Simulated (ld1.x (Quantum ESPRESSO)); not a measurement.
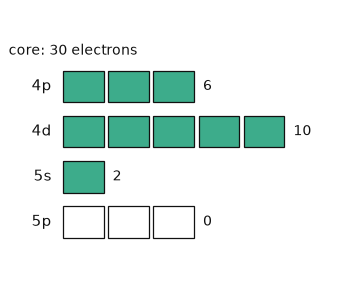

The valence shells of the reference configuration: a box for each of the 2l + 1 orbitals, shaded by the share of the shell that is filled, with the electron count at the right.

**Cd: pseudopotential generation (part 1 of 2)**

- system: cadmium (Cd, Z = 48), core [Ar] 3d10 4s2, reference valence 4p6 4d10 5s2 5p0, valence charge 18.
- method: TM potential, Wu–Cohen, non-relativistic, made with ld1.x (Quantum ESPRESSO) 7.5

## Log
```
     Program LD1 v.7.5
     --------------------------- All-electron run ----------------------------

     Cd

     atomic number is 48.00
     dft =WC   lsd =0 sic =0 latt =0  beta=0.20 tr2=1.0E-14
     Exchange-correlation= WC
                           (   1   4  11   4   0   0   0)
     mesh =1239 r(mesh) =  99.86297 a.u. xmin = -7.00 dx = 0.01250
     1 Ry =  13.60569312 eV

     n l     nl                  e(Ry)          e(Ha)          e(eV)
     1 0     1S 1( 2.00)     -1884.9037      -942.4519    -25645.4215
     2 0     2S 1( 2.00)      -273.8750      -136.9375     -3726.2590
     2 1     2P 1( 6.00)      -255.3724      -127.6862     -3474.5190
     3 0     3S 1( 2.00)       -50.8173       -25.4087      -691.4048
     3 1     3P 1( 6.00)       -43.2946       -21.6473      -589.0529
     4 0     4S 1( 2.00)        -7.1959        -3.5980       -97.9055
     4 1     4P 1( 6.00)        -4.7863        -2.3932       -65.1213
     3 2     3D 1(10.00)       -29.3509       -14.6755      -399.3394
     4 2     4D 1(10.00)        -0.9281        -0.4641       -12.6279
     5 0     5S 1( 2.00)        -0.3909        -0.1954        -5.3183
     5 1     5P 1( 0.00)        -0.0906        -0.0453        -1.2324

     final scf error:  3.0E-15 reached in  28 iterations

     Etot =  -10932.775920 Ry,   -5466.387960 Ha, -148747.994151 eV

     Ekin =   10928.246684 Ry,    5464.123342 Ha,  148686.370752 eV
     Encl =  -26028.816557 Ry,  -13014.408278 Ha, -354140.090428 eV
     Eh   =    4467.915076 Ry,    2233.957538 Ha,   60789.081426 eV
     Exc  =    -300.121123 Ry,    -150.060562 Ha,   -4083.355901 eV

     normalization and overlap integrals

     s(1S/1S) =  1.000000  <r> =   0.0317  <r2> =    0.0013  r(max) =   0.0211
     s(2S/2S) =  1.000000  <r> =   0.1374  <r2> =    0.0222  r(max) =   0.1169
     s(2P/2P) =  1.000000  <r> =   0.1173  <r2> =    0.0167  r(max) =   0.0911
     s(3S/3S) =  1.000000  <r> =   0.3714  <r2> =    0.1575  r(max) =   0.3341
     s(3P/3P) =  1.000000  <r> =   0.3629  <r2> =    0.1527  r(max) =   0.3218
     s(4S/4S) =  1.000000  <r> =   0.9096  <r2> =    0.9376  r(max) =   0.8218
     s(4P/4P) =  1.000000  <r> =   0.9736  <r2> =    1.0865  r(max) =   0.8533
     s(3D/3D) =  1.000000  <r> =   0.3347  <r2> =    0.1331  r(max) =   0.2668
     s(4D/4D) =  1.000000  <r> =   1.2753  <r2> =    1.9834  r(max) =   0.9790
     s(5S/5S) =  1.000000  <r> =   3.0009  <r2> =   10.4295  r(max) =   2.4383
     s(5P/5P) =  1.000000  <r> =   4.5093  <r2> =   24.6128  r(max) =   3.2914

     ------------------------ End of All-electron run ------------------------

     --------------------- Generating NC pseudopotential ---------------------

      Generating local pot.: lloc=2, matching radius rcloc =   1.4000

      Wfc   5S  rcut= 2.125  Using Troullier-Martins method

      Wfc   4P  rcut= 0.955  Using Troullier-Martins method

     ------------------- End of pseudopotential generation -------------------

     --------------------------- All-electron run ----------------------------

     Cd

     atomic number is 48.00
     dft =WC   lsd =0 sic =0 latt =0  beta=0.20 tr2=1.0E-14
     Exchange-correlation= WC
                           (   1   4  11   4   0   0   0)
     mesh =1239 r(mesh) =  99.86297 a.u. xmin = -7.00 dx = 0.01250
     1 Ry =  13.60569312 eV

     n l     nl                  e(Ry)          e(Ha)          e(eV)
     1 0     1S 1( 2.00)     -1884.9037      -942.4519    -25645.4215
     2 0     2S 1( 2.00)      -273.8750      -136.9375     -3726.2590
     2 1     2P 1( 6.00)      -255.3724      -127.6862     -3474.5190
     3 0     3S 1( 2.00)       -50.8173       -25.4087      -691.4048
     3 1     3P 1( 6.00)       -43.2946       -21.6473      -589.0529
     4 0     4S 1( 2.00)        -7.1959        -3.5980       -97.9055
     4 1     4P 1( 6.00)        -4.7863        -2.3932       -65.1213
     3 2     3D 1(10.00)       -29.3509       -14.6755      -399.3394
     4 2     4D 1(10.00)        -0.9281        -0.4641       -12.6279
     5 0     5S 1( 2.00)        -0.3909        -0.1954        -5.3183
     5 1     5P 1( 0.00)        -0.0906        -0.0453        -1.2324

     final scf error:  3.0E-15 reached in  28 iterations

     Etot =  -10932.775920 Ry,   -5466.387960 Ha, -148747.994151 eV

     Ekin =   10928.246684 Ry,    5464.123342 Ha,  148686.370752 eV
     Encl =  -26028.816557 Ry,  -13014.408278 Ha, -354140.090428 eV
     Eh   =    4467.915076 Ry,    2233.957538 Ha,   60789.081426 eV
     Exc  =    -300.121123 Ry,    -150.060562 Ha,   -4083.355901 eV

     normalization and overlap integrals

     s(1S/1S) =  1.000000  <r> =   0.0317  <r2> =    0.0013  r(max) =   0.0211
     s(2S/2S) =  1.000000  <r> =   0.1374  <r2> =    0.0222  r(max) =   0.1169
     s(2P/2P) =  1.000000  <r> =   0.1173  <r2> =    0.0167  r(max) =   0.0911
     s(3S/3S) =  1.000000  <r> =   0.3714  <r2> =    0.1575  r(max) =   0.3341
     s(3P/3P) =  1.000000  <r> =   0.3629  <r2> =    0.1527  r(max) =   0.3218
     s(4S/4S) =  1.000000  <r> =   0.9096  <r2> =    0.9376  r(max) =   0.8218
     s(4P/4P) =  1.000000  <r> =   0.9736  <r2> =    1.0865  r(max) =   0.8533
     s(3D/3D) =  1.000000  <r> =   0.3347  <r2> =    0.1331  r(max) =   0.2668
     s(4D/4D) =  1.000000  <r> =   1.2753  <r2> =    1.9834  r(max) =   0.9790
     s(5S/5S) =  1.000000  <r> =   3.0009  <r2> =   10.4295  r(max) =   2.4383
     s(5P/5P) =  1.000000  <r> =   4.5093  <r2> =   24.6128  r(max) =   3.2914

     ------------------------ End of All-electron run ------------------------

     Computing logarithmic derivative in   2.30497
     Message from routine run_pseudo:
     Warning: convergence not achieved
     Computing logarithmic derivative in   2.30497
     Computing the partial wave expansion
     R is outside the sphere for l=    0 j= 0.00
     R is outside the sphere for l=    1 j= 0.00
       no projector for channel:   2

     ---------------------- Testing the pseudopotential ----------------------

     Cd

     atomic number is 48.00   valence charge is 18.00
     dft =WC   lsd =0 sic =0 latt =0  beta=0.20 tr2=1.0E-14
     mesh =1239 r(mesh) =  99.86297 xmin = -7.00 dx = 0.01250

     n l     nl             e AE (Ry)        e PS (Ry)    De AE-PS (Ry)
     2 1     4P   1( 6.00)       -4.78633       -4.78633        0.00000
     3 2     4D   1(10.00)       -0.92814       -0.92814       -0.00000
     1 0     5S   1( 2.00)       -0.39089       -0.39089       -0.00000
     3 1     5P   1( 0.00)       -0.09058       -0.09104        0.00046

     eps = 3.5E-11  iter =201

     Etot =  -10932.775920 Ry,   -5466.387960 Ha, -148747.994151 eV
     Etotps =  -255.778259 Ry,    -127.889130 Ha,   -3480.040501 eV

     Ekin =     114.880847 Ry,      57.440424 Ha,    1563.033554 eV
     Encl =    -580.947995 Ry,    -290.473997 Ha,   -7904.200139 eV
     Ehrt =     224.807330 Ry,     112.403665 Ha,    3058.659540 eV
     Ecxc =     -25.429796 Ry,     -12.714898 Ha,    -345.990005 eV
     Epseu=      10.911355 Ry,       5.455678 Ha,     148.456549 eV

     ---------------------- End of pseudopotential test ----------------------
```

## Output of the test run (extracts)
```
     ---------------------- Testing the pseudopotential ----------------------

     Cd

     atomic number is 48.00   valence charge is 18.00
     dft =WC   lsd =0 sic =0 latt =0  beta=0.20 tr2=1.0E-14
     mesh =1239 r(mesh) =  99.86297 xmin = -7.00 dx = 0.01250

     n l     nl             e AE (Ry)        e PS (Ry)    De AE-PS (Ry)
     2 1     4P   1( 6.00)       -4.78633       -4.78633        0.00000
     3 2     4D   1(10.00)       -0.92814       -0.92814       -0.00000
     1 0     5S   1( 2.00)       -0.39089       -0.39089       -0.00000
     3 1     5P   1( 0.00)       -0.09058       -0.09104        0.00046

     eps = 5.6E-12  iter =201

     Etot =  -10932.775920 Ry,   -5466.387960 Ha, -148747.994149 eV
     Etotps =  -255.778259 Ry,    -127.889130 Ha,   -3480.040501 eV

     Ekin =     114.880847 Ry,      57.440424 Ha,    1563.033554 eV
     Encl =    -580.947995 Ry,    -290.473997 Ha,   -7904.200139 eV
     Ehrt =     224.807330 Ry,     112.403665 Ha,    3058.659540 eV
     Ecxc =     -25.429796 Ry,     -12.714898 Ha,    -345.990005 eV
     Epseu=      10.911355 Ry,       5.455678 Ha,     148.456549 eV

     ---------------------- End of pseudopotential test ----------------------

     ---------------------- Testing the pseudopotential ----------------------

     Cd

     atomic number is 48.00   valence charge is 18.00
     dft =WC   lsd =0 sic =0 latt =0  beta=0.20 tr2=1.0E-14
     mesh =1239 r(mesh) =  99.86297 xmin = -7.00 dx = 0.01250

     n l     nl             e AE (Ry)        e PS (Ry)    De AE-PS (Ry)
     2 1     4P   1( 6.00)       -5.41939       -5.41473       -0.00466
     3 2     4D   1(10.00)       -1.55648       -1.55370       -0.00278
     1 0     5S   1( 1.00)       -0.90751       -0.90822        0.00071
     3 1     5P   1( 0.00)       -0.53004       -0.53083        0.00079

     eps = 2.2E-09  iter =201

     Etot =  -10932.132130 Ry,   -5466.066065 Ha, -148739.234941 eV
     Etotps =  -255.134236 Ry,    -127.567118 Ha,   -3471.278114 eV
     dEtot_ae =       0.643790 Ry
     dEtot_ps =       0.644024 Ry,   Delta E=      -0.000234 Ry

     Ekin =     115.332094 Ry,      57.666047 Ha,    1569.173072 eV
     Encl =    -569.857664 Ry,    -284.928832 Ha,   -7753.308496 eV
     Ehrt =     213.878225 Ry,     106.939113 Ha,    2909.961502 eV
     Ecxc =     -25.038813 Ry,     -12.519407 Ha,    -340.670410 eV
     Epseu=      10.551922 Ry,       5.275961 Ha,     143.566218 eV

     ---------------------- End of pseudopotential test ----------------------

     ---------------------- Testing the pseudopotential ----------------------

     Cd

     atomic number is 48.00   valence charge is 18.00
     dft =WC   lsd =0 sic =0 latt =0  beta=0.20 tr2=1.0E-14
     mesh =1239 r(mesh) =  99.86297 xmin = -7.00 dx = 0.01250

     n l     nl             e AE (Ry)        e PS (Ry)    De AE-PS (Ry)
     2 1     4P   1( 6.00)       -6.14139       -6.13144       -0.00994  !
     3 2     4D   1(10.00)       -2.26861       -2.26333       -0.00528  !
     1 0     5S   1( 0.00)       -1.48293       -1.48624        0.00330
     3 1     5P   1( 0.00)       -1.04152       -1.04323        0.00171

     eps = 4.1E-15  iter = 17

     Etot =  -10930.941605 Ry,   -5465.470802 Ha, -148723.037021 eV
     Etotps =  -253.941888 Ry,    -126.970944 Ha,   -3455.055402 eV
     dEtot_ae =       1.834315 Ry
     dEtot_ps =       1.836371 Ry,   Delta E=      -0.002056 Ry

     Ekin =     115.997486 Ry,      57.998743 Ha,    1578.226201 eV
     Encl =    -557.276306 Ry,    -278.638153 Ha,   -7582.130410 eV
     Ehrt =     202.060470 Ry,     101.030235 Ha,    2749.172748 eV
     Ecxc =     -24.623834 Ry,     -12.311917 Ha,    -335.024323 eV
     Epseu=       9.900295 Ry,       4.950148 Ha,     134.700382 eV

     ---------------------- End of pseudopotential test ----------------------

     ---------------------- Testing the pseudopotential ----------------------

     Cd

     atomic number is 48.00   valence charge is 18.00
     dft =WC   lsd =0 sic =0 latt =0  beta=0.20 tr2=1.0E-14
     mesh =1239 r(mesh) =  99.86297 xmin = -7.00 dx = 0.01250

     n l     nl             e AE (Ry)        e PS (Ry)    De AE-PS (Ry)
     2 1     4P   1( 6.00)       -7.35061       -7.34036       -0.01025  !
     3 2     4D   1( 9.00)       -3.40918       -3.40258       -0.00660  !
     1 0     5S   1( 0.00)       -2.26959       -2.26959        0.00000
     3 1     5P   1( 0.00)       -1.74156       -1.74373        0.00217

     eps = 3.8E-15  iter = 15

     Etot =  -10928.111366 Ry,   -5464.055683 Ha, -148684.529661 eV
     Etotps =  -251.117654 Ry,    -125.558827 Ha,   -3416.629741 eV
     dEtot_ae =       4.664554 Ry
     dEtot_ps =       4.660605 Ry,   Delta E=       0.003949 Ry

     Ekin =     112.936416 Ry,      56.468208 Ha,    1536.578221 eV
     Encl =    -534.345945 Ry,    -267.172972 Ha,   -7270.146949 eV
     Ehrt =     183.614632 Ry,      91.807316 Ha,    2498.204331 eV
     Ecxc =     -23.425256 Ry,     -11.712628 Ha,    -318.716848 eV
     Epseu=      10.102499 Ry,       5.051250 Ha,     137.451504 eV

     ---------------------- End of pseudopotential test ----------------------

     ---------------------- Testing the pseudopotential ----------------------

     Cd

     atomic number is 48.00   valence charge is 18.00
     dft =WC   lsd =0 sic =0 latt =0  beta=0.20 tr2=1.0E-14
     mesh =1239 r(mesh) =  99.86297 xmin = -7.00 dx = 0.01250

     n l     nl             e AE (Ry)        e PS (Ry)    De AE-PS (Ry)
     2 1     4P   1( 6.00)       -5.09002       -5.08789       -0.00213
     3 2     4D   1(10.00)       -1.23000       -1.22869       -0.00132
     1 0     5S   1( 1.50)       -0.64110       -0.64128        0.00018
     3 1     5P   1( 0.00)       -0.29927       -0.29986        0.00059

     eps = 3.8E-11  iter =201

     Etot =  -10932.518691 Ry,   -5466.259346 Ha, -148744.494376 eV
     Etotps =  -255.520997 Ry,    -127.760499 Ha,   -3476.540275 eV
     dEtot_ae =       0.257229 Ry
     dEtot_ps =       0.257262 Ry,   Delta E=      -0.000033 Ry

     Ekin =     115.079001 Ry,      57.539500 Ha,    1565.729570 eV
     Encl =    -575.616292 Ry,    -287.808146 Ha,   -7831.658626 eV
     Ehrt =     219.490941 Ry,     109.745471 Ha,    2986.326393 eV
     Ecxc =     -25.239507 Ry,     -12.619754 Ha,    -343.400992 eV
     Epseu=      10.764860 Ry,       5.382430 Ha,     146.463381 eV

     ---------------------- End of pseudopotential test ----------------------

     ---------------------- Testing the pseudopotential ----------------------

     Cd

     atomic number is 48.00   valence charge is 18.00
     dft =WC   lsd =0 sic =0 latt =0  beta=0.20 tr2=1.0E-14
     mesh =1239 r(mesh) =  99.86297 xmin = -7.00 dx = 0.01250

     n l     nl             e AE (Ry)        e PS (Ry)    De AE-PS (Ry)
     2 1     4P   1( 6.00)       -5.52784       -5.51730       -0.01054  !
     3 2     4D   1(10.00)       -1.66048       -1.65467       -0.00581  !
     1 0     5S   1( 0.00)       -0.97277       -0.97476        0.00199
     3 1     5P   1( 1.00)       -0.58581       -0.58680        0.00098

     eps = 9.6E-15  iter = 20

     Etot =  -10931.749422 Ry,   -5465.874711 Ha, -148734.027940 eV
     Etotps =  -254.751103 Ry,    -127.375552 Ha,   -3466.065331 eV
     dEtot_ae =       1.026497 Ry
     dEtot_ps =       1.027156 Ry,   Delta E=      -0.000659 Ry

     Ekin =     116.272812 Ry,      58.136406 Ha,    1581.972194 eV
     Encl =    -568.280854 Ry,    -284.140427 Ha,   -7731.854900 eV
     Ehrt =     212.153484 Ry,     106.076742 Ha,    2886.495195 eV
     Ecxc =     -24.929306 Ry,     -12.464653 Ha,    -339.180490 eV
     Epseu=      10.032761 Ry,       5.016381 Ha,     136.502670 eV

     ---------------------- End of pseudopotential test ----------------------
```

(Continued in part 2.) Outcome of the run: generated, with a ghost state.

Time and hardware: the run behind this took 2.3 s of wall time on one thread (processor not recorded).
